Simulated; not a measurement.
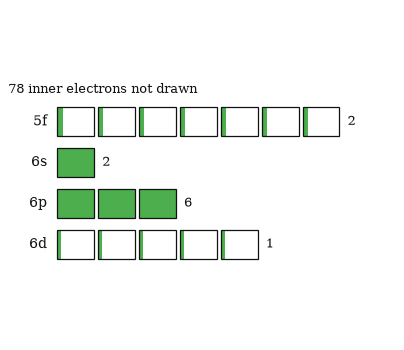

Figure 1. The outer shells as the input fills them: a box for each of the 2l + 1 orbitals, shaded by the share of the shell that is filled, with the electron count at the right.

# Pa²⁺: atomic calculation

- system: Pa²⁺ (Z = 91, 89 electrons) in the configuration [Rn] 5f2 6d1.
- method: scalar-relativistic Kohn-Sham, SCAN, spin-unpolarised, spherical densities, finite nucleus (the in-house radial solver)

**Input**
```
Z 91
configuration [Rn] 5f2 6d1
relativity scalar-relativistic
functional scan,scan
spin unpolarised
nucleus finite rms 5.6995 fm
c 137.035999084
```

Energies in input and log are in hartree, lengths in bohr (the nuclear radius in fm).

Launched within a batch (the task file carries these settings):
```bash
python <driver script> task.json out
```

**The program's output**
```
1s      1   2.0000       -4153.60033914
2s      1   2.0000        -775.10450218
2p      1   6.0000        -646.62870524
3s      1   2.0000        -195.88082909
3p      1   6.0000        -159.95393952
3d      1  10.0000        -128.08490778
4s      1   2.0000         -50.18894325
4p      1   6.0000         -38.40065638
4d      1  10.0000         -26.27437689
4f      1  14.0000         -13.40226913
5s      1   2.0000         -11.43375316
5p      1   6.0000          -7.82766094
5d      1  10.0000          -3.94302227
5f      1   2.0000          -0.54123921
6s      1   2.0000          -2.17711967
6p      1   6.0000          -1.31164343
6d      1   1.0000          -0.50469661
Etot -27194.016385009883
Ekin 31802.25151790245
Encl -68635.66995513783
Eh 10103.193142260676
Exc -463.7910900351804
err 6.529030715674156e-06
it 12
```

**Orbitals**

```csv
orbital,occupation,energy (eV),⟨r⟩ (bohr),outer maximum (bohr)
1s,2,−113025.2,0.01388,0.00829
2s,2,−21091.7,0.05824,0.0491
2p,6,−17595.7,0.05412,0.0418
3s,2,−5330.2,0.1502,0.139
3p,6,−4352.6,0.1542,0.141
3d,10,−3485.4,0.1403,0.116
4s,2,−1365.7,0.3258,0.310
4p,6,−1044.9,0.3502,0.330
4d,10,−714.962,0.3641,0.334
4f,14,−364.694,0.3623,0.291
5s,2,−311.128,0.6834,0.647
5p,6,−213.002,0.7681,0.718
5d,10,−107.295,0.9070,0.813
6s,2,−59.242,1.515,1.38
6p,6,−35.692,1.849,1.66
5f,2,−14.728,1.540,1.11
6d,1,−13.733,2.783,2.37
```

**Slater integrals of the outer shells (hartree)**

```csv
integral,value
"F0(6d,6d)",0.3243
"F2(6d,6d)",0.1728
"F4(6d,6d)",0.1154
"F0(6d,5f)",0.3897
"F2(6d,5f)",0.1437
"F4(6d,5f)",0.0809
"G1(6d,5f)",0.1024
"G3(6d,5f)",0.0732
"G5(6d,5f)",0.0542
"F0(6d,6p)",0.3779
"F2(6d,6p)",0.1784
"G1(6d,6p)",0.1911
"G3(6d,6p)",0.1202
"F0(6d,6s)",0.3936
"G2(6d,6s)",0.0935
"F0(5f,5f)",0.5956
"F2(5f,5f)",0.2891
"F4(5f,5f)",0.1858
"F6(5f,5f)",0.1352
"F0(5f,6p)",0.5236
```

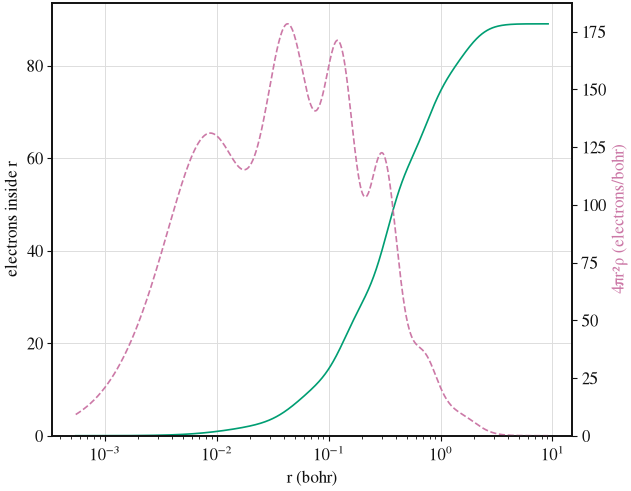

Figure 2. The number of electrons inside radius r (solid) and the radial density 4πr²ρ (dashed). The count levels off at 89 electrons. Half of them lie within 0.337 bohr, 90 % within 1.38 bohr and 99 % within 2.89 bohr. The radial density has minima at 0.0176, 0.0759 and 0.213 bohr, where the count stands at 1.8, 10.8 and 30.2; these part the shells that the density resolves.

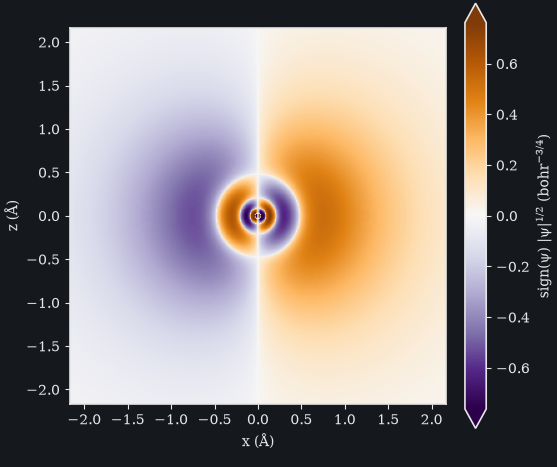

Figure 3. One occupied orbital is shown. In the xz plane through the nucleus, the colour gives the signed square root of ψ. (1 bohr = 0.529 Å.) The radial function comes from the spherical calculation and is multiplied by a real spherical harmonic; the overall sign is chosen so that the largest lobe of P(r) is positive; at the scalar-relativistic level it is the large component. It is 6p(x). It has the nodal plane yz and 4 radial nodes, at r = 0.0604, 0.172, 0.397 and 0.908 bohr; only the outer 3 can be made out at this scale. The outermost maximum of P² lies at 1.66 bohr, ⟨r⟩ = 1.85 bohr, 90 % of the charge lies within 2.66 bohr, and the eigenvalue is −35.7 eV, with 6 electrons in the shell.

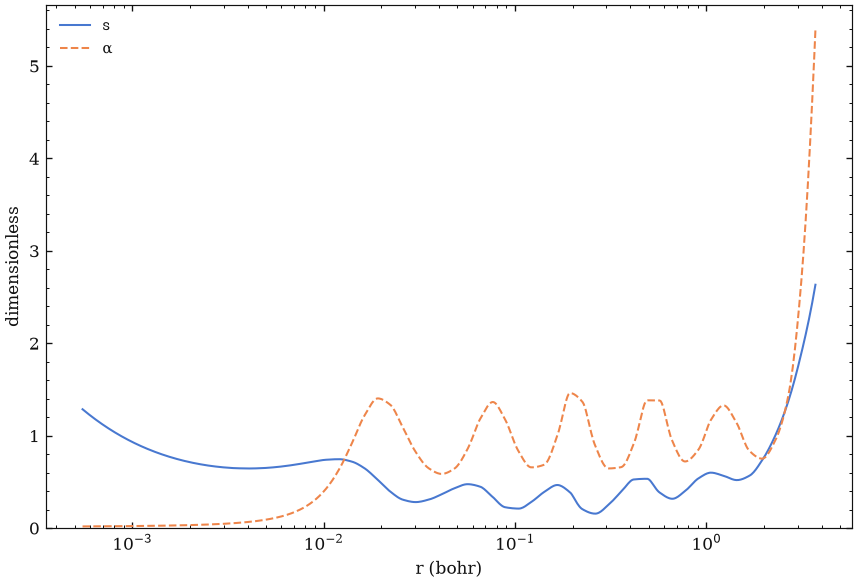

Figure 4. The reduced density gradient s and the kinetic indicator α = (τ − τW)/τunif, the ingredients of GGAs and meta-GGAs. s starts near 1.29 at the inner end, has maxima between the shells at r = 0.012 bohr (0.74), 0.057 bohr (0.47), 0.17 bohr (0.47), 0.49 bohr (0.53) and 1.1 bohr (0.60), and grows in the tail, to 2.6 at 3.7 bohr. α peaks at r = 0.019 bohr (1.4), 0.077 bohr (1.4), 0.19 bohr (1.5), 0.49 bohr (1.4) and 1.2 bohr (1.3), where shells overlap, and is small where one s orbital dominates. In the tail α rises again, to 5.4 at the end, as it does where the highest occupied level has l > 0.

**Key numbers**

- outcome: converged
- total energy: −27194.0164 hartree
- kinetic energy: 31802.2515 hartree
- electron–nucleus energy: −68635.6700 hartree
- Hartree energy: 10103.1931 hartree
- exchange–correlation energy: −463.791090 hartree
- radius at density 0.001 e/bohr³: 4.09 bohr
- SCF iterations: 12
- hardware: 1 thread of Arm Neoverse N1, 45 GiB of memory available, shared host

**Notes**

This is an excited configuration.

Cost: the run behind this needed 0.21 s on one thread of Arm Neoverse N1. The machine was shared with other jobs, which can slow a run.
